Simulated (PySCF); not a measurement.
NMR shielding calculation of C3H4O3S

The run: NMR shielding calculation of C3H4O3S. Method and program: GIAO LC-wPBE/pcSseg-0 NMR shielding, non-relativistic, gas phase (PySCF 2.14.0).

The geometry comes from this level: GFN2-xTB. Figures and captions count atoms from 1; the log counts them from 0 in places.

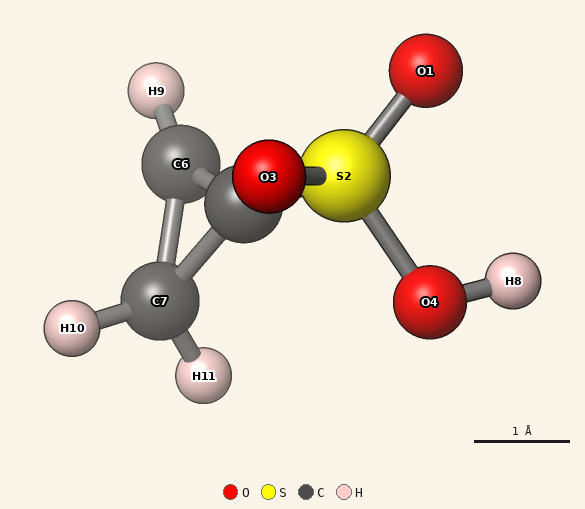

**Figure 1.** The input geometry (ball-and-stick view, seen at a tilt; atoms are numbered from 1 in the order of the input). Bond lengths as drawn: C–C 1.30 to 1.50 Å, C–H 1.06 to 1.08 Å, C–S 1.75 Å, H–O 0.96 Å and O–S 1.42 to 1.61 Å.

### Input
```
{"job": {"kind": "nmr", "xc": "LC-wPBE", "basis": "pcSseg-0", "pop": false}, "charge": 0, "multiplicity": 1}
O      1.240967     0.545730     2.026337
S      1.180519    -0.229291     0.826133
O      1.538009    -1.605050     0.838729
O      2.065196     0.534520    -0.280988
C     -0.412418    -0.084915     0.112475
C     -1.694555     0.097106     0.215620
C     -1.195668    -0.246451    -1.161080
H      2.332503     1.386670     0.065440
H     -2.550261     0.317106     0.805049
H     -1.366836    -1.239227    -1.556678
H     -1.132032     0.526473    -1.917001
```

The first line tells a small driver script what to run in PySCF; the rest is the geometry in Å.

Launch command:
```bash
OMP_NUM_THREADS=1 python <driver script> task.json out
```

### What the program printed
```
coarse grid: 10624 points
cycle   1  E = -738.3162567889  dE =  2.672e+00  |g| = 1.255e+00  |ddm| = 4.294e+00
cycle   2  E = -738.2877532174  dE =  2.850e-02  |g| = 1.439e+00  |ddm| = 4.518e+00
cycle   3  E = -738.6554130045  dE = -3.677e-01  |g| = 1.586e-01  |ddm| = 2.286e+00
cycle   4  E = -738.6596500855  dE = -4.237e-03  |g| = 6.280e-02  |ddm| = 2.374e-01
cycle   5  E = -738.6603736637  dE = -7.236e-04  |g| = 1.050e-02  |ddm| = 8.172e-02
cycle   6  E = -738.6603986846  dE = -2.502e-05  |g| = 3.745e-03  |ddm| = 2.033e-02
cycle   7  E = -738.6604017132  dE = -3.029e-06  |g| = 2.192e-03  |ddm| = 7.727e-03
final grid: 100488 points
cycle   8  E = -738.6095147603  dE = -6.245e-05  |g| = 4.211e-03  |ddm| = 2.766e-02
cycle   9  E = -738.6095163280  dE = -1.568e-06  |g| = 3.853e-03  |ddm| = 9.311e-03
cycle  10  E = -738.6095189642  dE = -2.636e-06  |g| = 1.023e-03  |ddm| = 5.059e-03
cycle  11  E = -738.6095191856  dE = -2.214e-07  |g| = 2.647e-04  |ddm| = 1.441e-03
cycle  12  E = -738.6095192059  dE = -2.025e-08  |g| = 6.655e-05  |ddm| = 5.727e-04
cycle  13  E = -738.6095192070  dE = -1.150e-09  |g| = 2.041e-05  |ddm| = 1.189e-04
cycle  14  E = -738.6095192072  dE = -1.933e-10  |g| = 1.067e-05  |ddm| = 5.970e-05
```

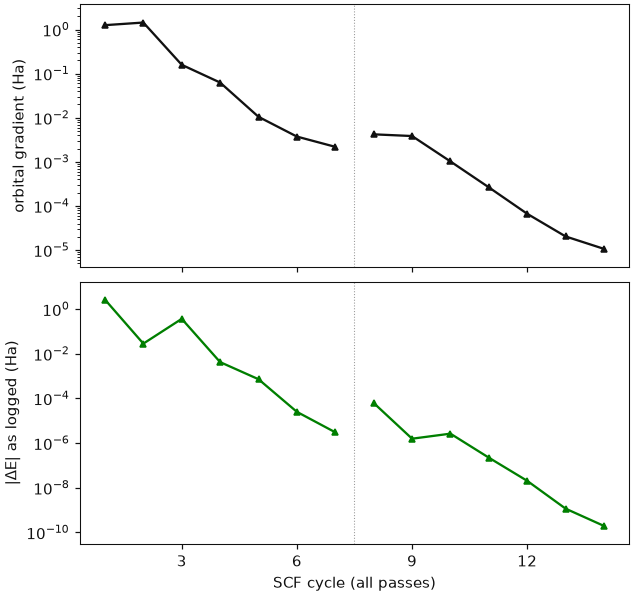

**Figure 2.** Convergence of the self-consistent field: orbital gradient and size of the energy change against the SCF cycle. The dotted line marks the change from a coarse to the final integration grid. The first 7 cycles use a coarse grid, the final grid takes over at cycle 8, and the field converges after 14 cycles in all.

```
converged SCF energy = -738.6095192072

GIAO shielding tensors (ppm)
atom      isotropic    diamagn.    paramagn.     s11        s22        s33       span
  0 O      105.476     400.901    -295.425     70.316     80.163    165.949     95.633
  1 S      203.447    1037.371    -833.924     27.390    152.766    430.185    402.795
  2 O      101.437     398.397    -296.960     37.791     95.347    171.172    133.381
  3 O      146.312     400.428    -254.115     54.708     68.954    315.274    260.566
  4 C       59.303     281.622    -222.319    -86.700    124.938    139.669    226.369
  5 C       59.736     262.598    -202.862    -72.245     62.649    188.803    261.049
  6 C      184.692     249.915     -65.224    136.544    179.753    237.778    101.234
  7 H       29.987      30.462      -0.475     24.927     26.317     38.718     13.791
  8 H       25.835      29.802      -3.967     22.254     26.166     29.085      6.831
  9 H       30.683      29.896       0.786     25.771     27.566     38.711     12.940
 10 H       30.704      29.837       0.867     25.831     27.945     38.334     12.502
```

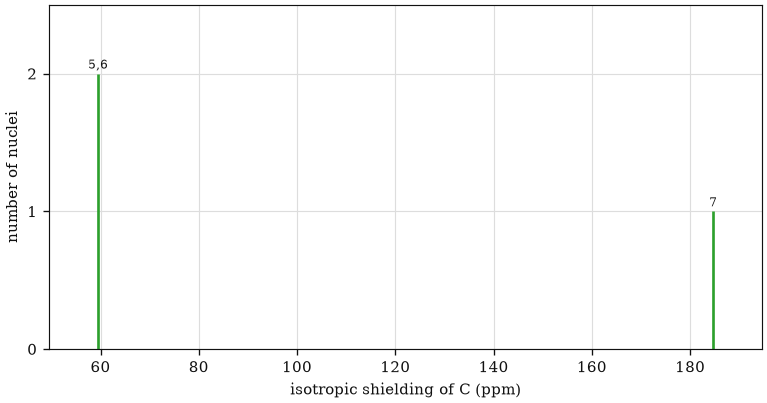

**Figure 3.** Isotropic shieldings of the carbon nuclei in this fixed geometry, labelled by atom number; shielding grows to the right, so chemical shift grows to the left. The least shielded is C5 (59.3 ppm), the most shielded C7 (184.7 ppm).

### Summary

```csv
quantity,value
outcome,converged
total energy,−738.609519 hartree
HOMO,−11.42 eV
LUMO,0.62 eV
dipole moment,4.63 D
"isotropic shielding, O",101.4 to 146.3 ppm
"isotropic shielding, S",203.4 ppm
"isotropic shielding, C",59.3 to 184.7 ppm
"isotropic shielding, H",25.8 to 30.7 ppm
hardware,"1 CPU thread, shared host"
wall time,8.9 s
peak memory,0.44 GiB
```

Settings chosen away from the usual ones: LC-wPBE/pcSseg-0.

Hardware: one thread of Arm Neoverse V2. The machine was shared with other jobs.
